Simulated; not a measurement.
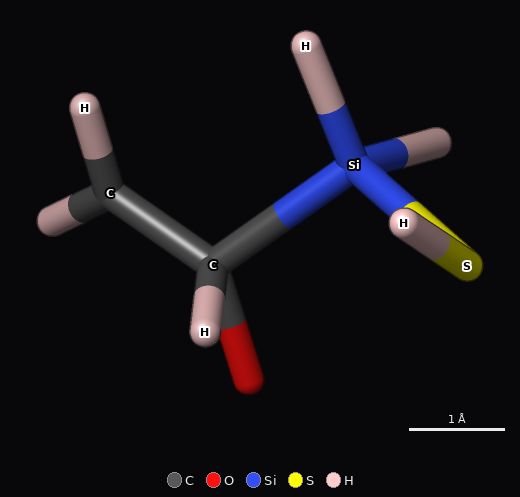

Fig. 1: The input geometry (stick view, seen at a tilt).

**Molecular dynamics of C₂H₆OSSi (part 1 of 5)**

The run: molecular dynamics of C₂H₆OSSi. Method and program: RKS CAM-B3LYP/6-31G*.

It belongs to a series of runs on one base structure; here: dynamics from the highest image of the converged band.

## Input
```yaml
crystal:
  periodic: [false, false, false]
  atoms:
    - { symbol: C, position_ang: [0.331586, 0.364452, 1.786296] }
    - { symbol: C, position_ang: [0.66197, 0.447504, 0.452119] }
    - { symbol: O, position_ang: [1.803617, 0.882343, -0.096139] }
    - { symbol: Si, position_ang: [-0.261062, -0.842849, -0.664591] }
    - { symbol: S, position_ang: [-0.539734, -0.156686, -2.675328] }
    - { symbol: H, position_ang: [-0.680942, 0.123179, 2.089109] }
    - { symbol: H, position_ang: [1.075226, 0.54295, 2.558416] }
    - { symbol: H, position_ang: [0.368786, 1.382661, -0.159477] }
    - { symbol: H, position_ang: [-1.575684, -1.172469, -0.063933] }
    - { symbol: H, position_ang: [0.638436, -2.008293, -0.738782] }
    - { symbol: H, position_ang: [-1.756997, 0.380008, -2.467191] }
basis:
  gaussian: { orbitals: "6-31G*" }
hamiltonian:
  xc: cam_b3lyp
md:
  timestep: 0.5
  n_steps: 200
  ensemble: nve
  temperature: 100.0
  initial_velocities: maxwell_boltzmann
  seed: 6125
```

Launched with:
```bash
dft run input.yaml --threads 2 --pin off --max-ram 3072MiB --backend cpu --events-out ev --progress --plain --runs-dir out
```

## What the program printed
```
Engine: dft, x86_64-unknown-linux-gnu
Functional definition: CAM-B3LYP
  parameter alpha = 0.19
  parameter beta = 0.46
  parameter omega = 0.33/bohr
  parameter ac = 0.81
  exchange = (1 - alpha - beta)*b88_x + beta*b88_x_sr(omega) + alpha*exact_x + beta*exact_x_lr(omega)
  correlation = (1 - ac)*vwn5_c + ac*lyp_c
1017 factors; integrals over basis functions are off by at most 6.7e-4 eV
356 factors; integrals over basis functions are off by at most 8.1e-7 eV
mean field evaluation 1: about -22920.1412 eV, gradient 4.9e1 eV
mean field evaluation 2: about -22902.0529 eV, gradient 1.0e2 eV
mean field evaluation 4: about -22925.1848 eV, gradient 6.5e0 eV
mean field evaluation 8: about -22925.2998 eV, gradient 3.5e-1 eV
mean field evaluation 16: about -22925.3001 eV, gradient 1.3e-4 eV
mean field -22925.30006286 eV, -842.4892379835 hartree, gradient 2.8e-5 eV, S^2 0.000000; 0 other end points of the search recorded, 0 dependent functions left out
the calculation of the forces begins
reference -22925.30018008 eV, -842.4892422914 hartree; 28, 28 occupied and 67, 67 virtual orbitals, 1017 factors
md step     0: t =     0.00 fs  T =   100.0 K  F+E_penalty+E_count = -22925.30006286 eV  E_kin = 0.116334 eV  conserved = -22925.18372886 eV  (32 SCF iters)
these checks for a lower state are left out or cut short: starts, cluster_reference, orbital_swaps, neighbouring_geometries, increment
1017 factors; integrals over basis functions are off by at most 6.7e-4 eV
356 factors; integrals over basis functions are off by at most 8.1e-7 eV
mean field -22925.29848435 eV, -842.4891799743 hartree, gradient 9.3e-6 eV, S^2 0.000000; 0 other end points of the search recorded, 0 dependent functions left out
the calculation of the forces begins
reference -22925.29860159 eV, -842.4891842830 hartree; 28, 28 occupied and 67, 67 virtual orbitals, 1017 factors
md step     1: t =     0.50 fs  T =    98.7 K  F+E_penalty+E_count = -22925.29848435 eV  E_kin = 0.114771 eV  conserved = -22925.18371313 eV  (32 SCF iters)
[... from here on the SCF iterations and repeated set-up lines of each step are left out, up to the last step ...]
md step     2: t =     1.00 fs  T =    95.1 K  F+E_penalty+E_count = -22925.29432783 eV  E_kin = 0.110651 eV  conserved = -22925.18367674 eV  (31 SCF iters)
md step     3: t =     1.50 fs  T =    89.9 K  F+E_penalty+E_count = -22925.28815679 eV  E_kin = 0.104529 eV  conserved = -22925.18362785 eV  (31 SCF iters)
md step     4: t =     2.00 fs  T =    83.5 K  F+E_penalty+E_count = -22925.28073443 eV  E_kin = 0.097158 eV  conserved = -22925.18357658 eV  (31 SCF iters)
md step     5: t =     2.50 fs  T =    76.8 K  F+E_penalty+E_count = -22925.27286593 eV  E_kin = 0.089334 eV  conserved = -22925.18353161 eV  (31 SCF iters)
md step     6: t =     3.00 fs  T =    70.3 K  F+E_penalty+E_count = -22925.26526096 eV  E_kin = 0.081763 eV  conserved = -22925.18349798 eV  (31 SCF iters)
md step     7: t =     3.50 fs  T =    64.5 K  F+E_penalty+E_count = -22925.25845588 eV  E_kin = 0.074980 eV  conserved = -22925.18347561 eV  (31 SCF iters)
md step     8: t =     4.00 fs  T =    59.6 K  F+E_penalty+E_count = -22925.25281265 eV  E_kin = 0.069352 eV  conserved = -22925.18346051 eV  (32 SCF iters)
md step     9: t =     4.50 fs  T =    56.0 K  F+E_penalty+E_count = -22925.24857838 eV  E_kin = 0.065131 eV  conserved = -22925.18344694 eV  (32 SCF iters)
md step    10: t =     5.00 fs  T =    53.8 K  F+E_penalty+E_count = -22925.24597297 eV  E_kin = 0.062543 eV  conserved = -22925.18342979 eV  (32 SCF iters)
md step    11: t =     5.50 fs  T =    53.2 K  F+E_penalty+E_count = -22925.24526980 eV  E_kin = 0.061864 eV  conserved = -22925.18340567 eV  (32 SCF iters)
md step    12: t =     6.00 fs  T =    54.6 K  F+E_penalty+E_count = -22925.24685043 eV  E_kin = 0.063477 eV  conserved = -22925.18337303 eV  (32 SCF iters)
md step    13: t =     6.50 fs  T =    58.4 K  F+E_penalty+E_count = -22925.25123221 eV  E_kin = 0.067901 eV  conserved = -22925.18333087 eV  (31 SCF iters)
md step    14: t =     7.00 fs  T =    65.2 K  F+E_penalty+E_count = -22925.25908515 eV  E_kin = 0.075808 eV  conserved = -22925.18327761 eV  (33 SCF iters)
md step    15: t =     7.50 fs  T =    75.7 K  F+E_penalty+E_count = -22925.27126003 eV  E_kin = 0.088051 eV  conserved = -22925.18320896 eV  (31 SCF iters)
md step    16: t =     8.00 fs  T =    90.9 K  F+E_penalty+E_count = -22925.28885433 eV  E_kin = 0.105737 eV  conserved = -22925.18311737 eV  (31 SCF iters)
md step    17: t =     8.50 fs  T =   112.0 K  F+E_penalty+E_count = -22925.31333465 eV  E_kin = 0.130344 eV  conserved = -22925.18299061 eV  (36 SCF iters)
md step    18: t =     9.00 fs  T =   140.9 K  F+E_penalty+E_count = -22925.34673318 eV  E_kin = 0.163922 eV  conserved = -22925.18281121 eV  (37 SCF iters)
md step    19: t =     9.50 fs  T =   180.0 K  F+E_penalty+E_count = -22925.39192727 eV  E_kin = 0.209369 eV  conserved = -22925.18255779 eV  (31 SCF iters)
md step    20: t =    10.00 fs  T =   232.8 K  F+E_penalty+E_count = -22925.45299272 eV  E_kin = 0.270786 eV  conserved = -22925.18220645 eV  (36 SCF iters)
md step    21: t =    10.50 fs  T =   304.2 K  F+E_penalty+E_count = -22925.53559801 eV  E_kin = 0.353859 eV  conserved = -22925.18173921 eV  (36 SCF iters)
md step    22: t =    11.00 fs  T =   400.7 K  F+E_penalty+E_count = -22925.64732906 eV  E_kin = 0.466167 eV  conserved = -22925.18116194 eV  (35 SCF iters)
md step    23: t =    11.50 fs  T =   530.5 K  F+E_penalty+E_count = -22925.79768467 eV  E_kin = 0.617141 eV  conserved = -22925.18054327 eV  (35 SCF iters)
md step    24: t =    12.00 fs  T =   702.4 K  F+E_penalty+E_count = -22925.99718212 eV  E_kin = 0.817096 eV  conserved = -22925.18008620 eV  (35 SCF iters)
md step    25: t =    12.50 fs  T =   923.5 K  F+E_penalty+E_count = -22926.25456391 eV  E_kin = 1.074339 eV  conserved = -22925.18022522 eV  (32 SCF iters)
md step    26: t =    13.00 fs  T =  1194.1 K  F+E_penalty+E_count = -22926.57080411 eV  E_kin = 1.389152 eV  conserved = -22925.18165218 eV  (32 SCF iters)
md step    27: t =    13.50 fs  T =  1499.7 K  F+E_penalty+E_count = -22926.92971544 eV  E_kin = 1.744701 eV  conserved = -22925.18501459 eV  (32 SCF iters)
md step    28: t =    14.00 fs  T =  1805.1 K  F+E_penalty+E_count = -22927.28980987 eV  E_kin = 2.099946 eV  conserved = -22925.18986425 eV  (31 SCF iters)
md step    29: t =    14.50 fs  T =  2062.3 K  F+E_penalty+E_count = -22927.59217200 eV  E_kin = 2.399115 eV  conserved = -22925.19305707 eV  (31 SCF iters)
md step    30: t =    15.00 fs  T =  2246.0 K  F+E_penalty+E_count = -22927.80292292 eV  E_kin = 2.612832 eV  conserved = -22925.19009130 eV  (31 SCF iters)
md step    31: t =    15.50 fs  T =  2389.8 K  F+E_penalty+E_count = -22927.96414348 eV  E_kin = 2.780166 eV  conserved = -22925.18397729 eV  (32 SCF iters)
md step    32: t =    16.00 fs  T =  2544.9 K  F+E_penalty+E_count = -22928.14685031 eV  E_kin = 2.960593 eV  conserved = -22925.18625688 eV  (31 SCF iters)
md step    33: t =    16.50 fs  T =  2684.2 K  F+E_penalty+E_count = -22928.31832491 eV  E_kin = 3.122603 eV  conserved = -22925.19572144 eV  (31 SCF iters)
md step    34: t =    17.00 fs  T =  2716.8 K  F+E_penalty+E_count = -22928.36058659 eV  E_kin = 3.160534 eV  conserved = -22925.20005272 eV  (32 SCF iters)
md step    35: t =    17.50 fs  T =  2596.2 K  F+E_penalty+E_count = -22928.21713630 eV  E_kin = 3.020226 eV  conserved = -22925.19690993 eV  (31 SCF iters)
md step    36: t =    18.00 fs  T =  2353.7 K  F+E_penalty+E_count = -22927.92944037 eV  E_kin = 2.738140 eV  conserved = -22925.19130060 eV  (32 SCF iters)
md step    37: t =    18.50 fs  T =  2053.4 K  F+E_penalty+E_count = -22927.57552456 eV  E_kin = 2.388818 eV  conserved = -22925.18670705 eV  (32 SCF iters)
md step    38: t =    19.00 fs  T =  1751.2 K  F+E_penalty+E_count = -22927.22111827 eV  E_kin = 2.037214 eV  conserved = -22925.18390424 eV  (32 SCF iters)
md step    39: t =    19.50 fs  T =  1482.3 K  F+E_penalty+E_count = -22926.90693724 eV  E_kin = 1.724446 eV  conserved = -22925.18249106 eV  (29 SCF iters)
md step    40: t =    20.00 fs  T =  1265.1 K  F+E_penalty+E_count = -22926.65361290 eV  E_kin = 1.471728 eV  conserved = -22925.18188459 eV  (33 SCF iters)
md step    41: t =    20.50 fs  T =  1107.4 K  F+E_penalty+E_count = -22926.46995285 eV  E_kin = 1.288312 eV  conserved = -22925.18164054 eV  (34 SCF iters)
md step    42: t =    21.00 fs  T =  1012.5 K  F+E_penalty+E_count = -22926.35942940 eV  E_kin = 1.177935 eV  conserved = -22925.18149430 eV  (33 SCF iters)
md step    43: t =    21.50 fs  T =   982.3 K  F+E_penalty+E_count = -22926.32409112 eV  E_kin = 1.142754 eV  conserved = -22925.18133704 eV  (33 SCF iters)
md step    44: t =    22.00 fs  T =  1018.5 K  F+E_penalty+E_count = -22926.36612545 eV  E_kin = 1.184901 eV  conserved = -22925.18122484 eV  (32 SCF iters)
md step    45: t =    22.50 fs  T =  1122.2 K  F+E_penalty+E_count = -22926.48692083 eV  E_kin = 1.305466 eV  conserved = -22925.18145507 eV  (32 SCF iters)
md step    46: t =    23.00 fs  T =  1289.2 K  F+E_penalty+E_count = -22926.68250181 eV  E_kin = 1.499747 eV  conserved = -22925.18275479 eV  (33 SCF iters)
md step    47: t =    23.50 fs  T =  1501.1 K  F+E_penalty+E_count = -22926.93280008 eV  E_kin = 1.746248 eV  conserved = -22925.18655254 eV  (33 SCF iters)
md step    48: t =    24.00 fs  T =  1707.6 K  F+E_penalty+E_count = -22927.18156163 eV  E_kin = 1.986559 eV  conserved = -22925.19500237 eV  (33 SCF iters)
md step    49: t =    24.50 fs  T =  1805.9 K  F+E_penalty+E_count = -22927.30976384 eV  E_kin = 2.100818 eV  conserved = -22925.20894570 eV  (33 SCF iters)
md step    50: t =    25.00 fs  T =  1652.2 K  F+E_penalty+E_count = -22927.14111941 eV  E_kin = 1.922106 eV  conserved = -22925.21901326 eV  (31 SCF iters)
md step    51: t =    25.50 fs  T =  1213.4 K  F+E_penalty+E_count = -22926.60840573 eV  E_kin = 1.411573 eV  conserved = -22925.19683312 eV  (32 SCF iters)
md step    52: t =    26.00 fs  T =   826.0 K  F+E_penalty+E_count = -22926.11184460 eV  E_kin = 0.960947 eV  conserved = -22925.15089760 eV  (32 SCF iters)
md step    53: t =    26.50 fs  T =   946.3 K  F+E_penalty+E_count = -22926.26826984 eV  E_kin = 1.100813 eV  conserved = -22925.16745640 eV  (31 SCF iters)
md step    54: t =    27.00 fs  T =  1422.6 K  F+E_penalty+E_count = -22926.86684509 eV  E_kin = 1.655003 eV  conserved = -22925.21184256 eV  (32 SCF iters)
md step    55: t =    27.50 fs  T =  1759.1 K  F+E_penalty+E_count = -22927.26327588 eV  E_kin = 2.046439 eV  conserved = -22925.21683689 eV  (32 SCF iters)
md step    56: t =    28.00 fs  T =  1792.6 K  F+E_penalty+E_count = -22927.28802150 eV  E_kin = 2.085353 eV  conserved = -22925.20266831 eV  (32 SCF iters)
md step    57: t =    28.50 fs  T =  1634.9 K  F+E_penalty+E_count = -22927.09270284 eV  E_kin = 1.901979 eV  conserved = -22925.19072334 eV  (28 SCF iters)
md step    58: t =    29.00 fs  T =  1421.3 K  F+E_penalty+E_count = -22926.83791718 eV  E_kin = 1.653486 eV  conserved = -22925.18443133 eV  (32 SCF iters)
md step    59: t =    29.50 fs  T =  1231.8 K  F+E_penalty+E_count = -22926.61481950 eV  E_kin = 1.432956 eV  conserved = -22925.18186305 eV  (32 SCF iters)
md step    60: t =    30.00 fs  T =  1101.3 K  F+E_penalty+E_count = -22926.46225108 eV  E_kin = 1.281132 eV  conserved = -22925.18111914 eV  (34 SCF iters)
md step    61: t =    30.50 fs  T =  1040.9 K  F+E_penalty+E_count = -22926.39205082 eV  E_kin = 1.210949 eV  conserved = -22925.18110172 eV  (35 SCF iters)
md step    62: t =    31.00 fs  T =  1051.8 K  F+E_penalty+E_count = -22926.40491282 eV  E_kin = 1.223611 eV  conserved = -22925.18130140 eV  (34 SCF iters)
md step    63: t =    31.50 fs  T =  1131.6 K  F+E_penalty+E_count = -22926.49804376 eV  E_kin = 1.316487 eV  conserved = -22925.18155678 eV  (34 SCF iters)
md step    64: t =    32.00 fs  T =  1277.2 K  F+E_penalty+E_count = -22926.66770548 eV  E_kin = 1.485781 eV  conserved = -22925.18192496 eV  (34 SCF iters)
md step    65: t =    32.50 fs  T =  1483.5 K  F+E_penalty+E_count = -22926.90846750 eV  E_kin = 1.725826 eV  conserved = -22925.18264151 eV  (34 SCF iters)
md step    66: t =    33.00 fs  T =  1741.2 K  F+E_penalty+E_count = -22927.20976235 eV  E_kin = 2.025627 eV  conserved = -22925.18413506 eV  (33 SCF iters)
md step    67: t =    33.50 fs  T =  2030.9 K  F+E_penalty+E_count = -22927.54965155 eV  E_kin = 2.362643 eV  conserved = -22925.18700838 eV  (33 SCF iters)
md step    68: t =    34.00 fs  T =  2316.2 K  F+E_penalty+E_count = -22927.88629542 eV  E_kin = 2.694512 eV  conserved = -22925.19178375 eV  (32 SCF iters)
md step    69: t =    34.50 fs  T =  2538.7 K  F+E_penalty+E_count = -22928.15132957 eV  E_kin = 2.953341 eV  conserved = -22925.19798841 eV  (32 SCF iters)
md step    70: t =    35.00 fs  T =  2627.3 K  F+E_penalty+E_count = -22928.25882354 eV  E_kin = 3.056474 eV  conserved = -22925.20234971 eV  (31 SCF iters)
md step    71: t =    35.50 fs  T =  2539.5 K  F+E_penalty+E_count = -22928.15304783 eV  E_kin = 2.954263 eV  conserved = -22925.19878494 eV  (32 SCF iters)
md step    72: t =    36.00 fs  T =  2320.0 K  F+E_penalty+E_count = -22927.88607013 eV  E_kin = 2.698913 eV  conserved = -22925.18715672 eV  (31 SCF iters)
md step    73: t =    36.50 fs  T =  2086.7 K  F+E_penalty+E_count = -22927.60873336 eV  E_kin = 2.427582 eV  conserved = -22925.18115173 eV  (31 SCF iters)
md step    74: t =    37.00 fs  T =  1904.2 K  F+E_penalty+E_count = -22927.40203409 eV  E_kin = 2.215245 eV  conserved = -22925.18678892 eV  (30 SCF iters)
md step    75: t =    37.50 fs  T =  1728.0 K  F+E_penalty+E_count = -22927.20199656 eV  E_kin = 2.010217 eV  conserved = -22925.19178004 eV  (29 SCF iters)
md step    76: t =    38.00 fs  T =  1504.0 K  F+E_penalty+E_count = -22926.93991852 eV  E_kin = 1.749683 eV  conserved = -22925.19023556 eV  (32 SCF iters)
md step    77: t =    38.50 fs  T =  1239.0 K  F+E_penalty+E_count = -22926.62755857 eV  E_kin = 1.441425 eV  conserved = -22925.18613401 eV  (32 SCF iters)
md step    78: t =    39.00 fs  T =   974.2 K  F+E_penalty+E_count = -22926.31623788 eV  E_kin = 1.133313 eV  conserved = -22925.18292452 eV  (32 SCF iters)
md step    79: t =    39.50 fs  T =   746.5 K  F+E_penalty+E_count = -22926.04965881 eV  E_kin = 0.868405 eV  conserved = -22925.18125377 eV  (32 SCF iters)
md step    80: t =    40.00 fs  T =   576.9 K  F+E_penalty+E_count = -22925.85173565 eV  E_kin = 0.671109 eV  conserved = -22925.18062677 eV  (32 SCF iters)
md step    81: t =    40.50 fs  T =   473.9 K  F+E_penalty+E_count = -22925.73181726 eV  E_kin = 0.551311 eV  conserved = -22925.18050590 eV  (33 SCF iters)
md step    82: t =    41.00 fs  T =   439.5 K  F+E_penalty+E_count = -22925.69182080 eV  E_kin = 0.511249 eV  conserved = -22925.18057206 eV  (35 SCF iters)
md step    83: t =    41.50 fs  T =   472.8 K  F+E_penalty+E_count = -22925.73076344 eV  E_kin = 0.550077 eV  conserved = -22925.18068661 eV  (33 SCF iters)
md step    84: t =    42.00 fs  T =   572.5 K  F+E_penalty+E_count = -22925.84680232 eV  E_kin = 0.665966 eV  conserved = -22925.18083595 eV  (34 SCF iters)
md step    85: t =    42.50 fs  T =   736.1 K  F+E_penalty+E_count = -22926.03745714 eV  E_kin = 0.856328 eV  conserved = -22925.18112866 eV  (33 SCF iters)
md step    86: t =    43.00 fs  T =   959.5 K  F+E_penalty+E_count = -22926.29802243 eV  E_kin = 1.116172 eV  conserved = -22925.18185051 eV  (33 SCF iters)
md step    87: t =    43.50 fs  T =  1232.6 K  F+E_penalty+E_count = -22926.61748313 eV  E_kin = 1.433974 eV  conserved = -22925.18350918 eV  (32 SCF iters)
md step    88: t =    44.00 fs  T =  1534.3 K  F+E_penalty+E_count = -22926.97158367 eV  E_kin = 1.784918 eV  conserved = -22925.18666531 eV  (31 SCF iters)
md step    89: t =    44.50 fs  T =  1826.7 K  F+E_penalty+E_count = -22927.31611137 eV  E_kin = 2.125016 eV  conserved = -22925.19109573 eV  (32 SCF iters)
md step    90: t =    45.00 fs  T =  2062.0 K  F+E_penalty+E_count = -22927.59282774 eV  E_kin = 2.398750 eV  conserved = -22925.19407796 eV  (31 SCF iters)
md step    91: t =    45.50 fs  T =  2216.4 K  F+E_penalty+E_count = -22927.76909988 eV  E_kin = 2.578471 eV  conserved = -22925.19062928 eV  (31 SCF iters)
md step    92: t =    46.00 fs  T =  2333.7 K  F+E_penalty+E_count = -22927.89725585 eV  E_kin = 2.714924 eV  conserved = -22925.18233231 eV  (30 SCF iters)
md step    93: t =    46.50 fs  T =  2490.2 K  F+E_penalty+E_count = -22928.07971660 eV  E_kin = 2.896917 eV  conserved = -22925.18279913 eV  (31 SCF iters)
md step    94: t =    47.00 fs  T =  2674.0 K  F+E_penalty+E_count = -22928.30488380 eV  E_kin = 3.110716 eV  conserved = -22925.19416748 eV  (29 SCF iters)
md step    95: t =    47.50 fs  T =  2773.6 K  F+E_penalty+E_count = -22928.42804418 eV  E_kin = 3.226655 eV  conserved = -22925.20138890 eV  (32 SCF iters)
md step    96: t =    48.00 fs  T =  2709.5 K  F+E_penalty+E_count = -22928.35131204 eV  E_kin = 3.152036 eV  conserved = -22925.19927589 eV  (31 SCF iters)
md step    97: t =    48.50 fs  T =  2497.1 K  F+E_penalty+E_count = -22928.09826023 eV  E_kin = 2.904937 eV  conserved = -22925.19332282 eV  (32 SCF iters)
md step    98: t =    49.00 fs  T =  2201.6 K  F+E_penalty+E_count = -22927.74928225 eV  E_kin = 2.561243 eV  conserved = -22925.18803914 eV  (31 SCF iters)
md step    99: t =    49.50 fs  T =  1886.0 K  F+E_penalty+E_count = -22927.37874268 eV  E_kin = 2.194100 eV  conserved = -22925.18464235 eV  (33 SCF iters)
md step   100: t =    50.00 fs  T =  1592.4 K  F+E_penalty+E_count = -22927.03528235 eV  E_kin = 1.852467 eV  conserved = -22925.18281527 eV  (33 SCF iters)
md step   101: t =    50.50 fs  T =  1343.7 K  F+E_penalty+E_count = -22926.74511109 eV  E_kin = 1.563153 eV  conserved = -22925.18195830 eV  (34 SCF iters)
md step   102: t =    51.00 fs  T =  1150.8 K  F+E_penalty+E_count = -22926.52034425 eV  E_kin = 1.338746 eV  conserved = -22925.18159846 eV  (34 SCF iters)
md step   103: t =    51.50 fs  T =  1018.1 K  F+E_penalty+E_count = -22926.36585444 eV  E_kin = 1.184411 eV  conserved = -22925.18144378 eV  (34 SCF iters)
md step   104: t =    52.00 fs  T =   947.5 K  F+E_penalty+E_count = -22926.28359994 eV  E_kin = 1.102261 eV  conserved = -22925.18133933 eV  (34 SCF iters)
md step   105: t =    52.50 fs  T =   940.1 K  F+E_penalty+E_count = -22926.27489528 eV  E_kin = 1.093650 eV  conserved = -22925.18124534 eV  (33 SCF iters)
md step   106: t =    53.00 fs  T =   996.8 K  F+E_penalty+E_count = -22926.34092169 eV  E_kin = 1.159652 eV  conserved = -22925.18126994 eV  (34 SCF iters)
md step   107: t =    53.50 fs  T =  1116.8 K  F+E_penalty+E_count = -22926.48099188 eV  E_kin = 1.299201 eV  conserved = -22925.18179062 eV  (33 SCF iters)
md step   108: t =    54.00 fs  T =  1292.1 K  F+E_penalty+E_count = -22926.68683269 eV  E_kin = 1.503138 eV  conserved = -22925.18369444 eV  (33 SCF iters)
md step   109: t =    54.50 fs  T =  1496.6 K  F+E_penalty+E_count = -22926.92968222 eV  E_kin = 1.741024 eV  conserved = -22925.18865817 eV  (33 SCF iters)
md step   110: t =    55.00 fs  T =  1666.4 K  F+E_penalty+E_count = -22927.13742799 eV  E_kin = 1.938601 eV  conserved = -22925.19882656 eV  (33 SCF iters)
md step   111: t =    55.50 fs  T =  1683.1 K  F+E_penalty+E_count = -22927.17115586 eV  E_kin = 1.957977 eV  conserved = -22925.21317843 eV  (33 SCF iters)
```

The CAM-B3LYP/6-31G* dynamics run behind this (11 atoms in its input) took 7.9 min of wall time on 2 threads of Intel Xeon Platinum 8488C (Sapphire Rapids), with a peak memory of 0.26 GiB. The host was shared, and the program was a development build.
